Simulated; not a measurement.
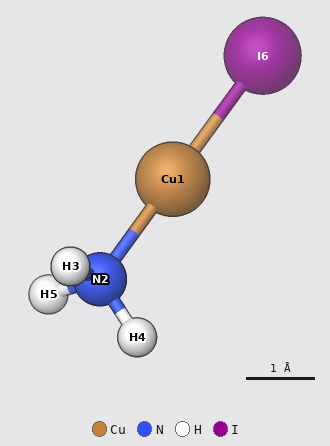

*The input geometry (ball-and-stick view, seen at an oblique angle; atoms are numbered from 1 in the order of the input). Sticks mark near contacts.*

Bond lengths as drawn: Cu–I 2.40 Å, Cu–N 1.94 Å and H–N 1.03 Å.

CuNH₃I: geometry relaxation

The run: geometry relaxation of CuNH₃I (Cu(NH3)I). Method and program: RKS PBE0-D4/def2-SVP.

Figures and captions count atoms from 1; the log counts them from 0 in places.

**The input**
```yaml
crystal:
  periodic: [false, false, false]
  atoms:
    - { symbol: Cu, position_ang: [-0.004396, 0.003836, -1.091065] }
    - { symbol: "N", position_ang: [0.002664, -0.002561, 0.852282] }
    - { symbol: H, position_ang: [-0.416252, 0.852838, 1.247561] }
    - { symbol: H, position_ang: [0.956734, -0.068142, 1.238187] }
    - { symbol: H, position_ang: [-0.527326, -0.796739, 1.241962] }
    - { symbol: I, position_ang: [-0.011434, 0.010759, -3.488928] }
basis:
  gaussian: { orbitals: def2-SVP }
hamiltonian:
  xc: pbe0
  dispersion: d4
output:
  forces: true
relax:
  f_tol: 0.003
  max_steps: 120
```

Run on 1 thread of Arm Neoverse N1, 98 GiB of memory available, shared host.

Command:
```bash
dft run input.yaml --threads 1 --pin off --max-ram 2560MiB --backend cpu --events-out ev --progress --plain --runs-dir out
```

**Log**
```
The last accepted step is kept in [file] (removed where the run ends without a failure and the disk answers)
Engine: dft, aarch64-unknown-linux-gnu
Functional definition: PBE0
  parameter a = 0.25
  parameter kappa = 0.804
  parameter beta = 0.06672455060314922
  exchange = (1 - a)*pbe_x(kappa = kappa, mu = beta*pi^2/3) + a*exact_x
  correlation = pbe_c(beta = beta)
1073 factors; integrals over basis functions are off by at most 4.6e-4 eV
mean field evaluation 1: about -54261.8242 eV, gradient 5.8e1 eV
mean field evaluation 2: about -54218.8696 eV, gradient 1.9e2 eV
mean field evaluation 4: about -54267.5217 eV, gradient 6.0e0 eV
mean field evaluation 8: about -54267.6559 eV, gradient 3.8e-1 eV
mean field evaluation 16: about -54267.6564 eV, gradient 2.2e-5 eV
mean field -54267.65643250 eV, -1994.2995899559 hartree, gradient 2.2e-5 eV, S^2 0.000000; 0 other end points of the search recorded, 0 dependent functions left out
the calculation of the forces begins
reference -54267.65646797 eV, -1994.2995912592 hartree; 32, 32 occupied and 54, 54 virtual orbitals, 1073 factors
relax step   1: F+E_penalty+E_count = -54267.74668452 eV  Δ(F+E_penalty+E_count) = +0.000e0 eV  max|allowed force component| = 5.468e-1 eV/Å  Δτ_max = 0.0000 Å  (29 SCF iters, accepted)
these checks for a lower state are left out or cut short: starts, cluster_reference, orbital_swaps, neighbouring_geometries, increment
1073 factors; integrals over basis functions are off by at most 4.4e-4 eV
mean field -54267.66277935 eV, -1994.2998231982 hartree, gradient 2.0e-5 eV, S^2 0.000000; 0 other end points of the search recorded, 0 dependent functions left out
the calculation of the forces begins
reference -54267.66281480 eV, -1994.2998245008 hartree; 32, 32 occupied and 54, 54 virtual orbitals, 1073 factors
relax step   2: F+E_penalty+E_count = -54267.75302847 eV  Δ(F+E_penalty+E_count) = -6.344e-3 eV  max|allowed force component| = 2.138e-1 eV/Å  Δτ_max = 0.0076 Å  (33 SCF iters, accepted)
these checks for a lower state are left out or cut short: starts, cluster_reference, orbital_swaps, neighbouring_geometries, increment
1073 factors; integrals over basis functions are off by at most 4.3e-4 eV
mean field -54267.66357883 eV, -1994.2998525784 hartree, gradient 2.1e-5 eV, S^2 0.000000; 0 other end points of the search recorded, 0 dependent functions left out
the calculation of the forces begins
reference -54267.66361427 eV, -1994.2998538807 hartree; 32, 32 occupied and 54, 54 virtual orbitals, 1073 factors
relax step   3: F+E_penalty+E_count = -54267.75373298 eV  Δ(F+E_penalty+E_count) = -7.045e-4 eV  max|allowed force component| = 4.831e-2 eV/Å  Δτ_max = 0.0033 Å  (27 SCF iters, accepted)
these checks for a lower state are left out or cut short: starts, cluster_reference, orbital_swaps, neighbouring_geometries, increment
1073 factors; integrals over basis functions are off by at most 4.3e-4 eV
mean field evaluation 32: about -54267.6637 eV, gradient 1.1e-1 eV
mean field -54267.66369646 eV, -1994.2998569013 hartree, gradient 6.4e-5 eV, S^2 0.000000; 0 other end points of the search recorded, 0 dependent functions left out
the calculation of the forces begins
reference -54267.66373190 eV, -1994.2998582036 hartree; 32, 32 occupied and 54, 54 virtual orbitals, 1073 factors
relax step   4: F+E_penalty+E_count = -54267.75380063 eV  Δ(F+E_penalty+E_count) = -6.766e-5 eV  max|allowed force component| = 1.443e-2 eV/Å  Δτ_max = 0.0015 Å  (22 SCF iters, accepted)
these checks for a lower state are left out or cut short: starts, cluster_reference, orbital_swaps, neighbouring_geometries, increment
1073 factors; integrals over basis functions are off by at most 4.3e-4 eV
mean field -54267.66369551 eV, -1994.2998568665 hartree, gradient 6.5e-5 eV, S^2 0.000000; 0 other end points of the search recorded, 0 dependent functions left out
the calculation of the forces begins
reference -54267.66373096 eV, -1994.2998581691 hartree; 32, 32 occupied and 54, 54 virtual orbitals, 1073 factors
relax step   5: F+E_penalty+E_count = -54267.75379903 eV  Δ(F+E_penalty+E_count) = +1.600e-6 eV  max|allowed force component| = 1.297e-2 eV/Å  Δτ_max = 0.0015 Å  (22 SCF iters, rejected (line search))
these checks for a lower state are left out or cut short: starts, cluster_reference, orbital_swaps, neighbouring_geometries, increment
1073 factors; integrals over basis functions are off by at most 4.3e-4 eV
mean field -54267.66370768 eV, -1994.2998573138 hartree, gradient 3.6e-5 eV, S^2 0.000000; 0 other end points of the search recorded, 0 dependent functions left out
the calculation of the forces begins
reference -54267.66374313 eV, -1994.2998586162 hartree; 32, 32 occupied and 54, 54 virtual orbitals, 1073 factors
relax step   6: F+E_penalty+E_count = -54267.75381190 eV  Δ(F+E_penalty+E_count) = -1.126e-5 eV  max|allowed force component| = 8.174e-4 eV/Å  Δτ_max = 0.0007 Å  (22 SCF iters, accepted)
```

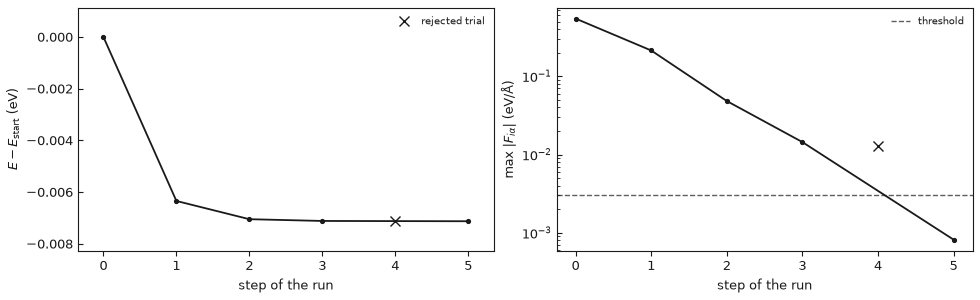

*Progress of the relaxation, step by step (the first geometry is step 0 here and step 1 in the log).*

The energy falls by 0.007 eV in 5 geometry steps. The largest force component goes from 0.55 to 0.00082 eV/Å. The line search rejected the trial step at point 4 (counted from 0) and went back. The largest moves after the best rigid fit, 0.009 Å, are those of H3, H4 and H5. Largest moves by element: H 0.009 Å, Cu 0.008 Å, N 0.007 Å, I 0.005 Å. Among the contacts that change: Cu1–N2 1.943 → 1.958 Å, N2–H3 1.031 → 1.021 Å. (Atoms are counted from 1 in the order of the input.)

```
1073 factors; integrals over basis functions are off by at most 4.3e-4 eV
mean field -54267.66370768 eV, -1994.2998573138 hartree, gradient 3.6e-5 eV, S^2 0.000000; 1 other end points of the search recorded, 0 dependent functions left out
the calculation of the forces begins
reference -54267.66374313 eV, -1994.2998586162 hartree; 32, 32 occupied and 54, 54 virtual orbitals, 1073 factors
Total energy: -54267.75384734 eV, -1994.3031698849 hartree
Atom 0 at    -0.003900     0.003562    -1.098553 Å, force     0.000050    -0.000029     0.000817 eV/Å
Atom 1 at     0.002925    -0.002713     0.859074 Å, force     0.000005    -0.000003     0.000442 eV/Å
Atom 2 at    -0.412529     0.845110     1.248557 Å, force    -0.000126     0.000242    -0.000408 eV/Å
Atom 3 at     0.948045    -0.067512     1.240715 Å, force     0.000283    -0.000014    -0.000249 eV/Å
Atom 4 at    -0.522607    -0.789506     1.243621 Å, force    -0.000163    -0.000223    -0.000340 eV/Å
Atom 5 at    -0.011944     0.011051    -3.493414 Å, force    -0.000049     0.000028    -0.000263 eV/Å
Dipole moment:     0.006804    -0.006291     1.984416 e Å
```

**Trajectory as extended XYZ (Å, eV, eV/Å), 6 frames, from step=1 to step=6**
```
6
Properties=species:S:1:pos:R:3:forces:R:3 step=1 energy=-54267.74668
Cu   -0.0044    0.0038   -1.0911   -0.0006   0.0005  -0.1485
N     0.0027   -0.0026    0.8523    0.0034  -0.0027   0.5468
H    -0.4163    0.8528    1.2476    0.1718  -0.3511  -0.1433
H     0.9567   -0.0681    1.2382   -0.3919   0.0270  -0.1384
H    -0.5273   -0.7967    1.2420    0.2174   0.3261  -0.1406
I    -0.0114    0.0108   -3.4889   -0.0002   0.0001   0.0238
6
Properties=species:S:1:pos:R:3:forces:R:3 step=2 energy=-54267.75303
Cu   -0.0042    0.0037   -1.0941   -0.0003   0.0003  -0.0838
N     0.0028   -0.0026    0.8541    0.0016  -0.0012   0.2138
H    -0.4130    0.8461    1.2479    0.0385  -0.0787  -0.0442
H     0.9492   -0.0676    1.2391   -0.0884   0.0062  -0.0427
H    -0.5232   -0.7905    1.2425    0.0488   0.0734  -0.0434
I    -0.0116    0.0109   -3.4894   -0.0002   0.0001   0.0002
6
Properties=species:S:1:pos:R:3:forces:R:3 step=3 energy=-54267.75373
Cu   -0.0041    0.0037   -1.0974   -0.0001   0.0001  -0.0287
N     0.0028   -0.0027    0.8570    0.0005  -0.0004   0.0483
H    -0.4121    0.8443    1.2488   -0.0042   0.0085  -0.0072
H     0.9472   -0.0675    1.2405    0.0092  -0.0006  -0.0068
H    -0.5221   -0.7888    1.2437   -0.0053  -0.0077  -0.0070
I    -0.0118    0.0110   -3.4926   -0.0001   0.0001   0.0014
6
Properties=species:S:1:pos:R:3:forces:R:3 step=4 energy=-54267.75380
Cu   -0.0040    0.0036   -1.0989    0.0000   0.0000  -0.0005
N     0.0029   -0.0027    0.8585    0.0003  -0.0002   0.0144
H    -0.4123    0.8447    1.2491   -0.0019   0.0037  -0.0048
H     0.9476   -0.0675    1.2411    0.0040  -0.0002  -0.0046
H    -0.5223   -0.7892    1.2441   -0.0023  -0.0034  -0.0047
I    -0.0119    0.0110   -3.4939   -0.0001   0.0000   0.0002
6
Properties=species:S:1:pos:R:3:forces:R:3 step=5 energy=-54267.75380 accepted=F
Cu   -0.0038    0.0035   -1.0975    0.0000   0.0000  -0.0130
N     0.0030   -0.0027    0.8596   -0.0001   0.0001  -0.0119
H    -0.4127    0.8454    1.2479   -0.0002   0.0004   0.0057
H     0.9484   -0.0675    1.2403    0.0005  -0.0001   0.0056
H    -0.5228   -0.7898    1.2430   -0.0002  -0.0004   0.0056
I    -0.0120    0.0111   -3.4932    0.0000   0.0000   0.0080
6
Properties=species:S:1:pos:R:3:forces:R:3 step=6 energy=-54267.75381
Cu   -0.0039    0.0036   -1.0986    0.0001   0.0000   0.0008
N     0.0029   -0.0027    0.8591    0.0000   0.0000   0.0004
H    -0.4125    0.8451    1.2486   -0.0001   0.0002  -0.0004
H     0.9480   -0.0675    1.2407    0.0003   0.0000  -0.0002
H    -0.5226   -0.7895    1.2436   -0.0002  -0.0002  -0.0003
I    -0.0119    0.0111   -3.4934    0.0000   0.0000  -0.0003
```

**Summary**

- outcome: converged
- total energy: −54267.7538 eV
- mean-field energy: −54267.6637 eV
- largest force (length of the vector) at the end: 0.001 eV/Å
- wall time: 60 s
- peak memory: 0.2 GiB
